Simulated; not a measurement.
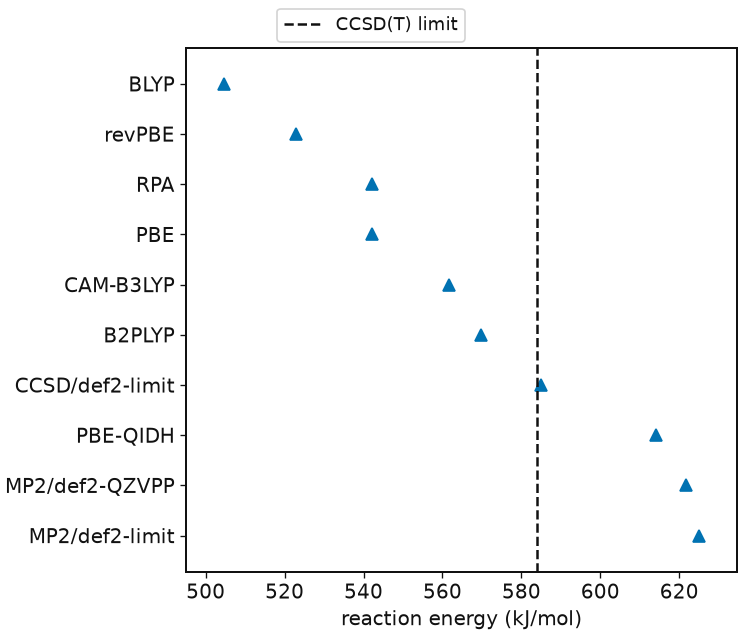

Electronic reaction energy of CH₃ClFISi (C[Si](F)(Cl)I) → IF (FI) + CH₃ClSi (C[Si]Cl) [singlet] (SMILES in brackets) at several levels (functionals in def2-TZVPP unless a basis is named), isolated molecules at PBE0-D4 triple-zeta geometries, minima by their frequencies, no zero-point or thermal terms. The line is frozen-core CCSD(T) at the basis limit (MP2 extrapolated from triple and quadruple zeta, plus CCSD(T) less MP2 in a smaller set). RPA, B2PLYP and PBE-QIDH hold a correlation term that converges slowly with the basis, so part of the distance to the limit is basis error. No dispersion term is added to B2PLYP and PBE-QIDH. The distance of MP2/def2-QZVPP to the limit includes basis error. Core potentials past Kr.

### Which level comes closest to the line (CCSD(T) limit), and which misses most?

Closest CCSD/def2-limit (585.0 kJ/mol), against 584.0 kJ/mol; farthest BLYP (504.7 kJ/mol).

### Give the values.

| level | kJ/mol | less CCSD(T) limit |
| --- | --- | --- |
| BLYP | 504.7 | −79.3 |
| revPBE | 522.9 | −61.1 |
| RPA | 542.0 | −42.0 |
| PBE | 542.2 | −41.9 |
| CAM-B3LYP | 561.7 | −22.3 |
| B2PLYP | 569.8 | −14.3 |
| CCSD/def2-limit | 585.0 | 0.9 |
| PBE-QIDH | 614.0 | 30.0 |
| MP2/def2-QZVPP | 621.6 | 37.6 |
| MP2/def2-limit | 625.0 | 41.0 |
| CCSD(T) limit | 584.0 | 0.0 |

Note: outer-core shells are correlated without core-valence functions, which makes the correlated values less sure; spin-orbit coupling is left out, and with I it can shift these values.
